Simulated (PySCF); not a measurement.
**C₅H₇F₃Si: saddle-point search**

System: C₅H₇F₃Si.
Method: PBE0-D3(BJ)/def2-SVP saddle search from the GFN2-xTB point and Hessian, gas phase (PySCF 2.14.0).

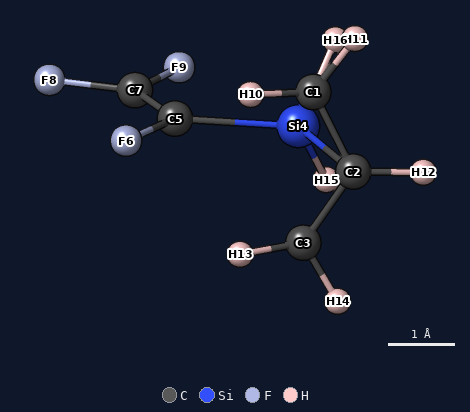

The input geometry (ball-and-stick view, seen at a tilt; atoms are numbered from 1 in the order of the input).

Input
```
{"job": {"xc": "PBE0", "basis": "def2-SVP", "kind": "refine"}, "charge": 0, "multiplicity": 1}
C     -0.988813    -0.049309     1.558657
C     -1.439692    -1.014268     0.644809
C     -1.532465    -0.730375    -0.726450
Si     0.516093    -0.648106     0.070374
C      0.836376     1.106717    -0.528837
F     -0.119332     2.051626    -0.583118
C      2.058343     1.419929    -0.912880
F      2.499475     2.587272    -1.365744
F      3.051865     0.536171    -0.885819
H     -1.281750     0.976885     1.401344
H     -0.894466    -0.333710     2.593972
H     -1.465765    -2.048125     0.959148
H     -1.858154     0.254788    -1.021435
H     -1.842308    -1.521130    -1.390052
H      0.978057    -1.610176    -0.967213
H      1.482536    -0.978189     1.153245
```

The first line tells a small driver script what to run in PySCF; the rest is the geometry in Å.

Hardware: 1 CPU thread, shared host.

Launch command:
```bash
OMP_NUM_THREADS=1 python <driver script> task.json out
```

What the program printed
```
step      E/eV     max force
  0    -21293.63074   2.1468
  1    -21293.81524   0.3124
  2    -21293.82657   0.3006
  3    -21293.82991   0.2629
  4    -21293.82767   0.3367
  5    -21293.83303   0.0519
  6    -21293.83058   0.2307
  7    -21293.83325   0.0829
  8    -21293.83266   0.1558
  9    -21293.83340   0.0538
 10    -21293.83336   0.0350
 11    -21293.83336   0.0330
 12    -21293.83325   0.0684
 13    -21293.83339   0.0052
```

Trajectory as extended XYZ (Å, eV, eV/Å), 14 frames, from step=0 to step=13
```
16
Properties=species:S:1:pos:R:3:forces:R:3 step=0 energy=-21293.63074
C    -0.9888   -0.0493    1.5587   -0.6870  -0.3780   0.2860
C    -1.4397   -1.0143    0.6448    0.0060   0.9120  -0.2730
C    -1.5325   -0.7304   -0.7265   -0.6910  -0.3820   0.2690
Si    0.5161   -0.6481    0.0704    0.0450   0.1590  -0.0580
C     0.8364    1.1067   -0.5288   -0.9390   0.0600   0.2050
F    -0.1193    2.0516   -0.5831    0.0980  -0.1550   0.0120
C     2.0583    1.4199   -0.9129    1.9380   0.6510  -0.6550
F     2.4995    2.5873   -1.3657   -0.5520  -0.7870   0.3660
F     3.0519    0.5362   -0.8858   -0.5630   0.3940   0.0230
H    -1.2817    0.9769    1.4013    0.1500   0.6570  -0.3070
H    -0.8945   -0.3337    2.5940    0.3410  -0.2130   0.4790
H    -1.4658   -2.0481    0.9591    0.1020  -0.6990   0.1840
H    -1.8582    0.2548   -1.0214    0.1810   0.6970  -0.1740
H    -1.8423   -1.5211   -1.3901    0.1350  -0.4710  -0.3870
H     0.9781   -1.6102   -0.9672    0.1550  -0.3020  -0.2510
H     1.4825   -0.9782    1.1532    0.2820  -0.1440   0.2800
16
Properties=species:S:1:pos:R:3:forces:R:3 step=1 energy=-21293.81524
C    -1.0291   -0.0296    1.5914   -0.0990   0.2900   0.0610
C    -1.4492   -0.9697    0.6391    0.0390  -0.1380   0.0290
C    -1.6056   -0.7284   -0.7338   -0.1200   0.2540  -0.1150
Si    0.5300   -0.6896    0.0653   -0.2280   0.0490  -0.0030
C     0.8375    1.0706   -0.5349    0.1180   0.0470  -0.0410
F    -0.1379    1.9909   -0.6181    0.0060  -0.0650   0.0260
C     2.0690    1.4390   -0.9022   -0.0300   0.0350   0.0120
F     2.4209    2.6215   -1.3362   -0.0060  -0.1490   0.0450
F     3.0861    0.6047   -0.8547   -0.0840   0.1510  -0.0330
H    -1.2047    1.0398    1.4110    0.1190  -0.1560  -0.0090
H    -0.8533   -0.3425    2.6213    0.0750  -0.0350  -0.0350
H    -1.4604   -2.0244    0.9588    0.0000  -0.0090   0.0050
H    -1.8200    0.2912   -1.0822    0.1290  -0.1520   0.0280
H    -1.8491   -1.5519   -1.4047    0.0760  -0.0450  -0.0100
H     0.9693   -1.6777   -0.9853   -0.0080  -0.0510  -0.0050
H     1.4965   -1.0440    1.1650    0.0130  -0.0270   0.0440
16
Properties=species:S:1:pos:R:3:forces:R:3 step=2 energy=-21293.82657
C    -1.0059   -0.0136    1.5857   -0.0480   0.0510   0.0760
C    -1.4626   -0.9430    0.6329    0.0410   0.1440  -0.0650
C    -1.5979   -0.7071   -0.7463   -0.1100   0.0340  -0.0480
Si    0.5159   -0.7242    0.0739    0.0240  -0.0490   0.0490
C     0.8339    1.0329   -0.5345    0.0270   0.0690  -0.0370
F    -0.1752    1.9211   -0.6208    0.1000   0.0080   0.0060
C     2.0490    1.4577   -0.8925    0.2570   0.1030  -0.0930
F     2.3480    2.6607   -1.3205   -0.1220  -0.2530   0.1070
F     3.1138    0.6823   -0.8551   -0.2700   0.1130   0.0150
H    -1.1225    1.0637    1.4182    0.0410  -0.1360  -0.0410
H    -0.8057   -0.3492    2.6056   -0.0150   0.0160  -0.0640
H    -1.5105   -1.9925    0.9574    0.0040  -0.0760   0.0240
H    -1.7627    0.3079   -1.1264    0.0710  -0.1170   0.0710
H    -1.8255   -1.5423   -1.4106    0.0100   0.0180   0.0240
H     0.9293   -1.7608   -0.9466   -0.0190   0.0380  -0.0100
H     1.4786   -1.0937    1.1796    0.0090   0.0370  -0.0140
16
Properties=species:S:1:pos:R:3:forces:R:3 step=3 energy=-21293.82991
C    -1.0256   -0.0225    1.5890   -0.0270   0.2520  -0.0700
C    -1.4645   -0.9444    0.6250    0.0120  -0.0760  -0.0350
C    -1.5748   -0.7060   -0.7561   -0.0840   0.1300  -0.0500
Si    0.5250   -0.7237    0.0909   -0.0490   0.0530   0.0850
C     0.8344    1.0396   -0.5089    0.0810   0.0190  -0.0240
F    -0.1545    1.9509   -0.5311   -0.0390   0.0210  -0.0180
C     2.0377    1.4497   -0.9184   -0.0570  -0.0020  -0.0210
F     2.3309    2.6508   -1.3408    0.0010  -0.0600   0.0310
F     3.0783    0.6513   -0.9434    0.0370   0.0110   0.0050
H    -1.1221    1.0567    1.4060    0.0390  -0.2170   0.0360
H    -0.8451   -0.3552    2.6100    0.0070  -0.0220   0.0390
H    -1.5266   -1.9968    0.9476    0.0100   0.0100  -0.0120
H    -1.7273    0.3131   -1.1322    0.0530  -0.1350   0.0660
H    -1.8014   -1.5349   -1.4273    0.0140  -0.0060   0.0150
H     0.9506   -1.7623   -0.9184    0.0070   0.0210  -0.0270
H     1.4851   -1.0664    1.2082   -0.0060  -0.0010  -0.0180
16
Properties=species:S:1:pos:R:3:forces:R:3 step=4 energy=-21293.82767
C    -1.0678   -0.0331    1.6084   -0.0440  -0.3200   0.0950
C    -1.4633   -0.9583    0.6269    0.0150   0.1500   0.0990
C    -1.5534   -0.6968   -0.7526   -0.0250  -0.1790  -0.0760
Si    0.5215   -0.6967    0.1120    0.0440  -0.0980  -0.0670
C     0.8488    1.0601   -0.4894    0.0240   0.0210  -0.0390
F    -0.1284    1.9879   -0.4836    0.1070  -0.0370  -0.0160
C     2.0425    1.4299   -0.9644    0.1040   0.0160   0.0400
F     2.3481    2.6185   -1.4121   -0.0420  -0.0300   0.0070
F     3.0745    0.6140   -1.0185   -0.2400   0.0780   0.0390
H    -1.1904    1.0336    1.4362    0.0280   0.1920  -0.0410
H    -0.8951   -0.3777    2.6319   -0.0080   0.0550  -0.1220
H    -1.5078   -2.0152    0.9313    0.0200  -0.0350   0.0140
H    -1.7210    0.3211   -1.1078    0.0200   0.0680  -0.0170
H    -1.7541   -1.5198   -1.4441    0.0300   0.0840   0.0780
H     0.9917   -1.7002   -0.9169    0.0000   0.0220   0.0030
H     1.4542   -1.0674    1.2428   -0.0330   0.0140   0.0010
16
Properties=species:S:1:pos:R:3:forces:R:3 step=5 energy=-21293.83303
C    -1.0314   -0.0195    1.5921   -0.0420  -0.0210   0.0220
C    -1.4613   -0.9506    0.6321   -0.0010   0.0250   0.0300
C    -1.5810   -0.7119   -0.7480   -0.0240  -0.0060  -0.0280
Si    0.5180   -0.7126    0.0849   -0.0070  -0.0150  -0.0350
C     0.8362    1.0488   -0.5134   -0.0340  -0.0210   0.0180
F    -0.1506    1.9621   -0.5512   -0.0210   0.0160  -0.0050
C     2.0441    1.4459   -0.9173    0.0150  -0.0070   0.0070
F     2.3522    2.6400   -1.3426    0.0020   0.0470  -0.0150
F     3.0807    0.6422   -0.9246    0.0320  -0.0240   0.0050
H    -1.1423    1.0518    1.4083    0.0250   0.0000  -0.0100
H    -0.8452   -0.3494    2.6149    0.0060   0.0060  -0.0200
H    -1.5093   -2.0030    0.9542    0.0080  -0.0140   0.0060
H    -1.7390    0.3043   -1.1193    0.0250  -0.0210   0.0090
H    -1.7979   -1.5436   -1.4198    0.0110   0.0210   0.0180
H     0.9558   -1.7242   -0.9483    0.0100   0.0080  -0.0050
H     1.4711   -1.0804    1.1979   -0.0080   0.0060   0.0050
16
Properties=species:S:1:pos:R:3:forces:R:3 step=6 energy=-21293.83058
C    -1.0030   -0.0039    1.5763   -0.0250  -0.1040   0.0140
C    -1.4631   -0.9468    0.6393   -0.0010   0.0350  -0.0020
C    -1.6124   -0.7272   -0.7412    0.0050  -0.0320   0.0370
Si    0.5092   -0.7274    0.0577    0.0230  -0.0110   0.0030
C     0.8327    1.0350   -0.5342    0.1360   0.0690  -0.0700
F    -0.1672    1.9351   -0.6112    0.0840  -0.0330  -0.0040
C     2.0549    1.4586   -0.8771    0.0070   0.0210   0.0090
F     2.3554    2.6698   -1.2702   -0.0380  -0.1360   0.0300
F     3.1145    0.6789   -0.8501   -0.2120   0.0900   0.0130
H    -1.1083    1.0639    1.3770    0.0080   0.0430  -0.0060
H    -0.7973   -0.3196    2.6001   -0.0070   0.0080  -0.0310
H    -1.5146   -1.9937    0.9797    0.0120   0.0060  -0.0040
H    -1.7606    0.2845   -1.1257    0.0130   0.0050  -0.0040
H    -1.8444   -1.5674   -1.3970    0.0070   0.0220   0.0160
H     0.9192   -1.7501   -0.9774    0.0020   0.0190   0.0060
H     1.4849   -1.0897    1.1538   -0.0130  -0.0020  -0.0080
16
Properties=species:S:1:pos:R:3:forces:R:3 step=7 energy=-21293.83325
C    -1.0175   -0.0160    1.5856   -0.0160   0.0410  -0.0150
C    -1.4640   -0.9502    0.6350    0.0120  -0.0070   0.0220
C    -1.5957   -0.7195   -0.7439   -0.0150   0.0710  -0.0400
Si    0.5151   -0.7163    0.0776   -0.0140   0.0100  -0.0060
C     0.8318    1.0456   -0.5217   -0.0170  -0.0080   0.0120
F    -0.1596    1.9536   -0.5797   -0.0090   0.0030   0.0000
C     2.0455    1.4511   -0.9001   -0.0220  -0.0150   0.0030
F     2.3533    2.6471   -1.3204    0.0100   0.0380  -0.0100
F     3.0866    0.6535   -0.8866    0.0410  -0.0180   0.0000
H    -1.1204    1.0562    1.3951    0.0080  -0.0430   0.0030
H    -0.8252   -0.3397    2.6083    0.0050  -0.0060   0.0070
H    -1.5139   -2.0005    0.9645   -0.0010   0.0000   0.0010
H    -1.7395    0.2973   -1.1223    0.0120  -0.0580   0.0220
H    -1.8177   -1.5523   -1.4108    0.0010  -0.0080  -0.0020
H     0.9461   -1.7229   -0.9635    0.0000  -0.0030   0.0010
H     1.4750   -1.0871    1.1831    0.0060   0.0030   0.0030
16
Properties=species:S:1:pos:R:3:forces:R:3 step=8 energy=-21293.83266
C    -1.0091   -0.0150    1.5818    0.0270  -0.0300   0.0420
C    -1.4634   -0.9494    0.6357   -0.0270   0.0010  -0.0560
C    -1.6061   -0.7184   -0.7434   -0.0050  -0.1330   0.0810
Si    0.5112   -0.7189    0.0677    0.0270  -0.0070   0.0350
C     0.8303    1.0416   -0.5328    0.0120   0.0040  -0.0270
F    -0.1657    1.9435   -0.6132    0.0170  -0.0060   0.0050
C     2.0497    1.4550   -0.8867    0.0090   0.0050   0.0120
F     2.3566    2.6554   -1.2986   -0.0040  -0.0160   0.0000
F     3.0992    0.6669   -0.8511   -0.0410   0.0170  -0.0050
H    -1.1082    1.0553    1.3895   -0.0040   0.0270  -0.0010
H    -0.8043   -0.3386    2.6034   -0.0130   0.0120  -0.0290
H    -1.5144   -1.9988    0.9674    0.0070  -0.0050  -0.0040
H    -1.7544    0.2933   -1.1191   -0.0030   0.1040  -0.0430
H    -1.8348   -1.5541   -1.4055    0.0060   0.0140   0.0030
H     0.9270   -1.7434   -0.9619   -0.0030   0.0090  -0.0020
H     1.4865   -1.0744    1.1668   -0.0050   0.0030  -0.0110
16
Properties=species:S:1:pos:R:3:forces:R:3 step=9 energy=-21293.83340
C    -1.0209   -0.0174    1.5856    0.0020  -0.0090   0.0150
C    -1.4641   -0.9503    0.6323   -0.0100  -0.0010  -0.0200
C    -1.5931   -0.7160   -0.7470   -0.0120  -0.0430   0.0300
Si    0.5159   -0.7158    0.0829    0.0080   0.0020   0.0190
C     0.8342    1.0453   -0.5164   -0.0030  -0.0020  -0.0110
F    -0.1561    1.9553   -0.5667    0.0020  -0.0020  -0.0020
C     2.0451    1.4490   -0.9067    0.0220   0.0220   0.0000
F     2.3486    2.6472   -1.3282    0.0000  -0.0260   0.0060
F     3.0886    0.6524   -0.9025   -0.0260   0.0170   0.0010
H    -1.1232    1.0538    1.3965    0.0050  -0.0010  -0.0010
H    -0.8296   -0.3435    2.6084   -0.0020   0.0030  -0.0110
H    -1.5158   -2.0010    0.9601    0.0050  -0.0020  -0.0020
H    -1.7393    0.2990   -1.1211    0.0060   0.0320  -0.0170
H    -1.8130   -1.5487   -1.4153    0.0030   0.0040   0.0010
H     0.9487   -1.7259   -0.9538   -0.0020   0.0010   0.0000
H     1.4741   -1.0838    1.1919    0.0020   0.0040  -0.0060
16
Properties=species:S:1:pos:R:3:forces:R:3 step=10 energy=-21293.83336
C    -1.0237   -0.0210    1.5896    0.0010   0.0350  -0.0010
C    -1.4650   -0.9507    0.6335    0.0030  -0.0100  -0.0030
C    -1.5907   -0.7142   -0.7460   -0.0040   0.0310  -0.0050
Si    0.5151   -0.7155    0.0810   -0.0030   0.0060   0.0020
C     0.8325    1.0455   -0.5205   -0.0040   0.0030   0.0010
F    -0.1587    1.9542   -0.5752    0.0000   0.0010   0.0000
C     2.0447    1.4497   -0.9068   -0.0110  -0.0170   0.0040
F     2.3508    2.6451   -1.3311    0.0010   0.0230  -0.0040
F     3.0867    0.6523   -0.8977    0.0090  -0.0060   0.0040
H    -1.1213    1.0517    1.4014    0.0030  -0.0270   0.0050
H    -0.8310   -0.3489    2.6111   -0.0010   0.0000  -0.0030
H    -1.5167   -2.0024    0.9584   -0.0010   0.0000   0.0000
H    -1.7341    0.3031   -1.1201    0.0050  -0.0270   0.0110
H    -1.8129   -1.5445   -1.4159    0.0020  -0.0100  -0.0040
H     0.9476   -1.7298   -0.9514    0.0010   0.0000  -0.0030
H     1.4767   -1.0748    1.1896    0.0000  -0.0020  -0.0020
16
Properties=species:S:1:pos:R:3:forces:R:3 step=11 energy=-21293.83336
C    -1.0193   -0.0185    1.5876   -0.0010  -0.0280   0.0010
C    -1.4643   -0.9505    0.6342   -0.0030   0.0040  -0.0030
C    -1.5944   -0.7156   -0.7448   -0.0100  -0.0300   0.0070
Si    0.5143   -0.7154    0.0786    0.0030  -0.0020   0.0040
C     0.8315    1.0452   -0.5232   -0.0020  -0.0060  -0.0010
F    -0.1598    1.9531   -0.5841   -0.0020   0.0000   0.0020
C     2.0456    1.4497   -0.9024    0.0150   0.0290  -0.0050
F     2.3521    2.6471   -1.3242    0.0000  -0.0270   0.0070
F     3.0891    0.6539   -0.8863   -0.0110   0.0110  -0.0030
H    -1.1201    1.0525    1.3994    0.0020   0.0180  -0.0060
H    -0.8261   -0.3457    2.6094    0.0010   0.0030  -0.0020
H    -1.5162   -2.0014    0.9614    0.0040  -0.0010  -0.0010
H    -1.7383    0.3000   -1.1193    0.0010   0.0170  -0.0090
H    -1.8161   -1.5478   -1.4133    0.0020   0.0060   0.0040
H     0.9437   -1.7287   -0.9567   -0.0020   0.0020   0.0020
H     1.4783   -1.0777    1.1839    0.0030   0.0010   0.0010
16
Properties=species:S:1:pos:R:3:forces:R:3 step=12 energy=-21293.83325
C    -1.0182   -0.0156    1.5844    0.0030   0.0680   0.0070
C    -1.4647   -0.9506    0.6358    0.0020  -0.0110  -0.0120
C    -1.5988   -0.7215   -0.7439    0.0100   0.0320   0.0020
Si    0.5132   -0.7168    0.0746    0.0000   0.0030  -0.0010
C     0.8324    1.0455   -0.5222   -0.0010   0.0110   0.0000
F    -0.1596    1.9531   -0.5796   -0.0010   0.0030  -0.0050
C     2.0471    1.4530   -0.8973   -0.0060  -0.0520   0.0060
F     2.3568    2.6496   -1.3140   -0.0070   0.0490  -0.0100
F     3.0896    0.6560   -0.8848    0.0030  -0.0090   0.0070
H    -1.1170    1.0566    1.3904    0.0010  -0.0510   0.0100
H    -0.8223   -0.3366    2.6075    0.0000  -0.0060  -0.0030
H    -1.5137   -2.0005    0.9668   -0.0040  -0.0030   0.0000
H    -1.7424    0.2937   -1.1232    0.0030  -0.0210   0.0090
H    -1.8210   -1.5558   -1.4087   -0.0010  -0.0080  -0.0060
H     0.9418   -1.7254   -0.9649    0.0050  -0.0050  -0.0030
H     1.4766   -1.0848    1.1790   -0.0060   0.0020  -0.0020
16
Properties=species:S:1:pos:R:3:forces:R:3 step=13 energy=-21293.83339
C    -1.0196   -0.0180    1.5872   -0.0010   0.0050   0.0010
C    -1.4646   -0.9505    0.6349    0.0010  -0.0010   0.0000
C    -1.5952   -0.7171   -0.7444    0.0010   0.0020   0.0000
Si    0.5138   -0.7161    0.0769    0.0000   0.0000   0.0000
C     0.8316    1.0452   -0.5233    0.0000   0.0010   0.0000
F    -0.1602    1.9528   -0.5835   -0.0010   0.0000   0.0000
C     2.0459    1.4509   -0.9009   -0.0020  -0.0010   0.0010
F     2.3534    2.6478   -1.3214   -0.0010   0.0030   0.0000
F     3.0890    0.6547   -0.8857    0.0000   0.0010   0.0010
H    -1.1186    1.0535    1.3971    0.0000  -0.0040   0.0000
H    -0.8251   -0.3435    2.6092    0.0000   0.0000  -0.0010
H    -1.5157   -2.0012    0.9628    0.0010  -0.0010   0.0000
H    -1.7382    0.2987   -1.1204    0.0000  -0.0030   0.0010
H    -1.8174   -1.5495   -1.4120    0.0000  -0.0020  -0.0010
H     0.9431   -1.7287   -0.9588    0.0020   0.0000  -0.0010
H     1.4777   -1.0788    1.1822   -0.0010   0.0000   0.0000
```

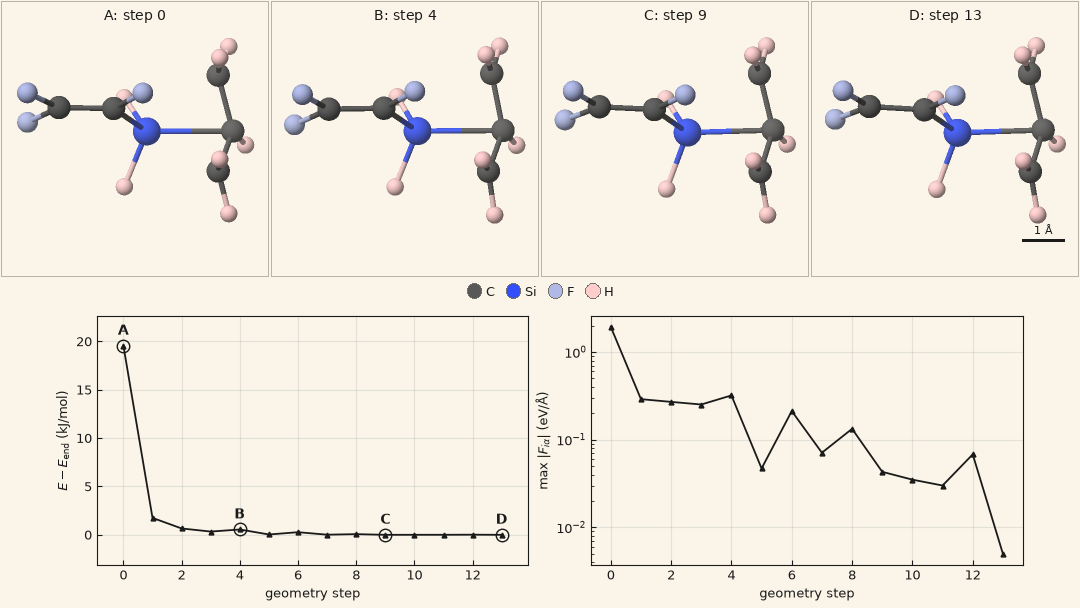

Frames of the saddle-point search (ball-and-stick view, seen at a tilt) above the curves, on which the letters mark them (steps are counted from 0).

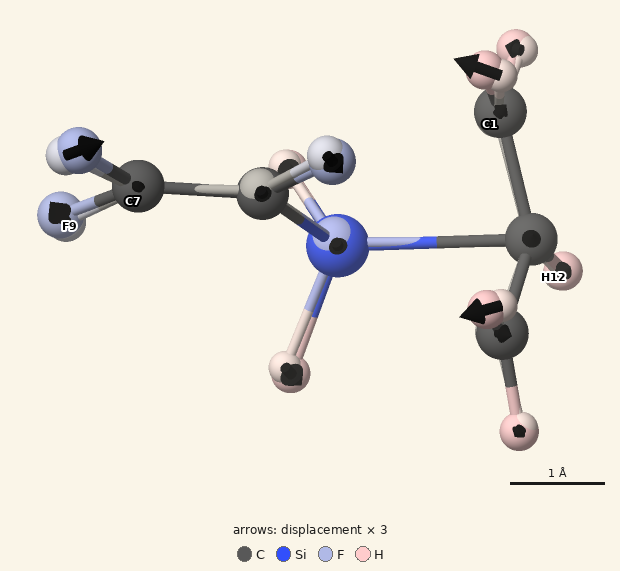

Start (faint) and end (solid) with the displacements as black arrows, magnified 3 times (ball-and-stick view, seen at a tilt). The two geometries are laid on each other by the best rigid fit. Over 13 geometry steps the energy falls by 19.6 kJ/mol. The largest force component goes from 1.9 to 0.005 eV/Å. The largest move after the best rigid fit is that of H10, 0.18 Å. Largest moves by element: H 0.18 Å, F 0.16 Å, C 0.07 Å, Si 0.07 Å. Among the contacts that change: C7–F8 1.328 → 1.305 Å, Si4–H15 1.489 → 1.511 Å, C2–H12 1.081 → 1.102 Å, C5–C7 1.319 → 1.335 Å. Among the angles that change: C1–C2–C3 121.2° → 125.8°, C2–Si4–C5 114.5° → 110.6°, H10–C1–H11 114.5° → 118.2°. (Atoms are counted from 1 in the order of the input.)

Results in brief

```tsv
quantity	value
outcome	converged
total energy	−782.533950 hartree
wall time	5.5 min
peak memory	0.67 GiB
```

Hardware used: one thread of Arm Neoverse V1. The machine was shared with other jobs.
